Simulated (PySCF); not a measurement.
C₄H₁₀FNSi (SMILES CN([SiH3])C/C=C\F)

The calculation's input:

```
{"job": {"kind": "nmr", "xc": "PBE0", "basis": "pcSseg-1"}, "charge": 0, "multiplicity": 1}
C     -0.834188     1.396346    -0.080730
N     -0.770772    -0.039701     0.028984
Si    -2.185603    -0.993722     0.223565
C      0.474739    -0.580576    -0.463689
C      1.606378    -0.258698     0.469812
C      2.771800     0.243578     0.109942
F      3.074473     0.513639    -1.174367
H      0.020824     1.853307     0.425073
H     -0.822253     1.720713    -1.128662
H     -1.748559     1.758781     0.381312
H     -3.000857    -1.161772    -0.991930
H     -1.705371    -2.302117     0.666193
H     -2.985042    -0.310534     1.240644
H      0.379612    -1.667385    -0.533604
H      0.700312    -0.193116    -1.466329
H      1.422503    -0.447151     1.515781
H      3.595005     0.480439     0.768093
```

Launched as:

```sh
OMP_NUM_THREADS=1 python probes_run.py task.json out
```

Geometry: GFN2-xTB.

Theory: PBE0/pcSseg-1, SCF density, gas phase, non-relativistic (PySCF).

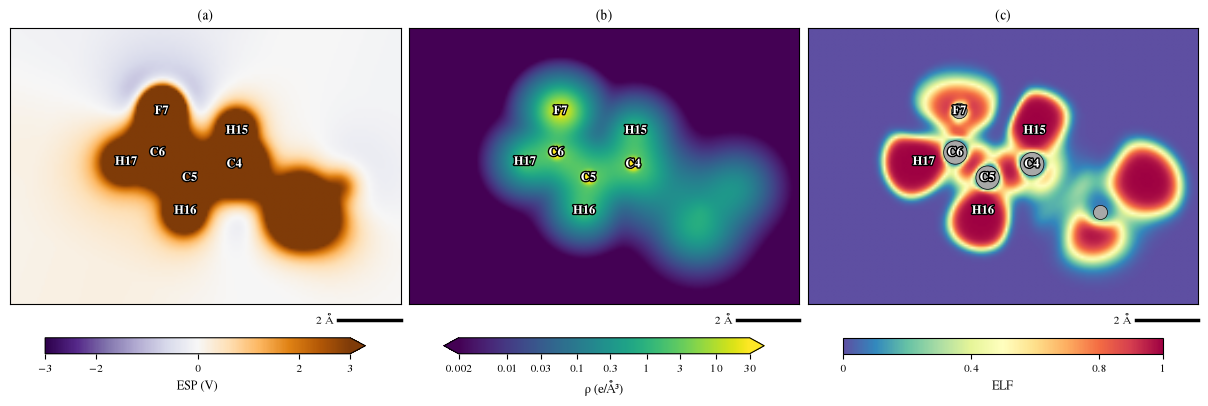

Figure 1. (a) molecular electrostatic potential; (b) total electron density; (c) ELF on the plane of atoms C5, C6 and F7. Grey discs cover the atomic cores in the ELF map.

### What do the fields say about this system?

- Atoms in the plane: C, F and H.
- C–C (1.32 Å): ρ at the midpoint is about 2.4 e/Å³; the ELF peaks at about 0.90 between the atoms (a multiple bond).
- C–F (1.35 Å): ρ is about 2.3 e/Å³ halfway, with its minimum of 1.7 e/Å³ about 0.5 Å from C; the ELF peaks at about 0.85 between the atoms; a polar covalent bond.
- C–H (1.08 Å): ρ is about 2 e/Å³ halfway; the ELF climbs to about 1 towards the hydrogen, as it does in any bond to H: an ordinary covalent bond to hydrogen.
- C–C (1.50 Å): the density is about 1.7 e/Å³ at the midpoint; the ELF peaks at about 0.95 between the atoms; a shared electron pair.
- The ELF also peaks beside F7, away from the bonds: lone-pair regions.
- In this plane, outside the dense part of the molecule, the potential is most negative (−0.8 V) near F7.

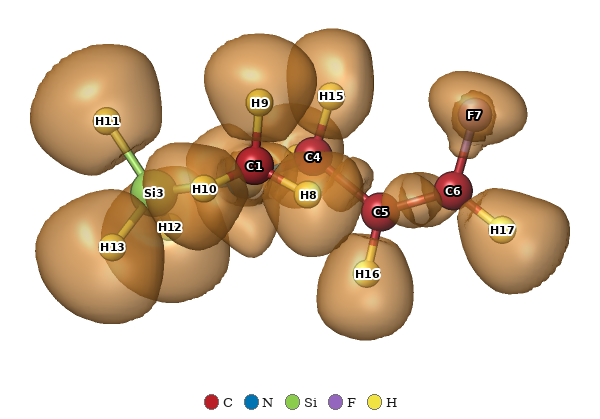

Figure 2. Isosurface of the electron localisation function at 0.75 (orange), seen from one side. Core shells and regions of very low density are left out.

### Identify the bonds, lone pairs and shells in this picture.

The surface consists of two regions between bonded C–C atoms (shared pairs), ten regions around hydrogen nuclei, one region on F in which the atom's valence shell and bonds are merged and one region on N in which the atom's valence shell and bonds are merged.

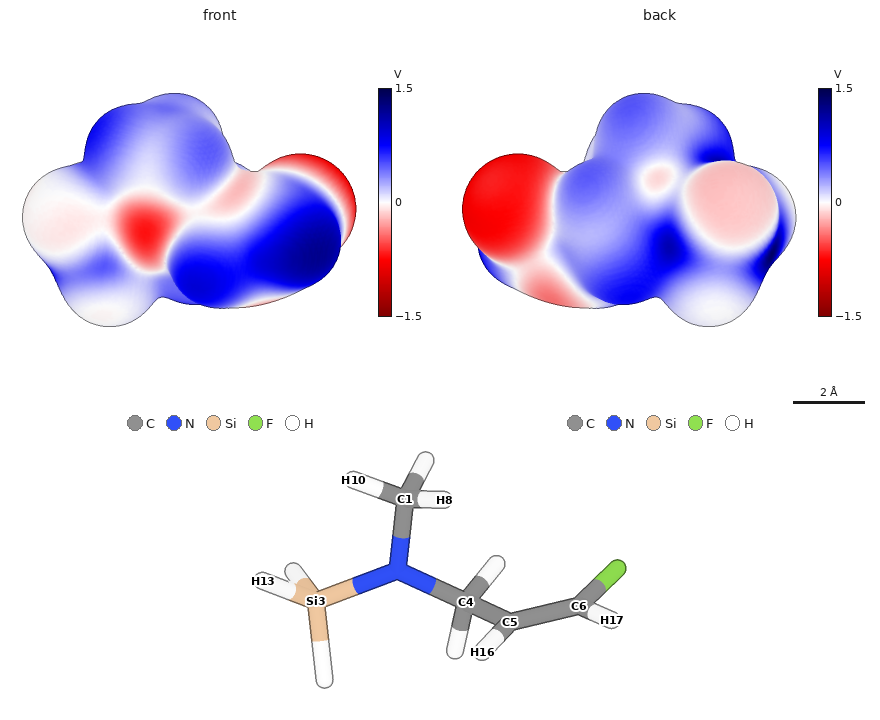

Figure 3. The molecular electrostatic potential painted on the density surface at 0.002 e/bohr³, seen from the front and from behind; the colour scale runs from red (negative) to blue (positive). The bare structure is drawn below in the same view.

### Describe the electrostatic potential map.

The most negative region (about −0.8 V, or −18 kcal/mol for a unit charge) lies over F7, the most positive (about +1.2 V, or +28 kcal/mol for a unit charge) over Si3 and H17.

### How polar is the molecule by this calculation?

Its dipole moment is 0.96 D.

Run time: the PBE0/pcSseg-1 NMR shielding run behind this (17 atoms in its input) took 46 s of wall time on one thread of Arm Neoverse N1, with a peak memory of 0.74 GiB. The host was shared, so the time is rough.
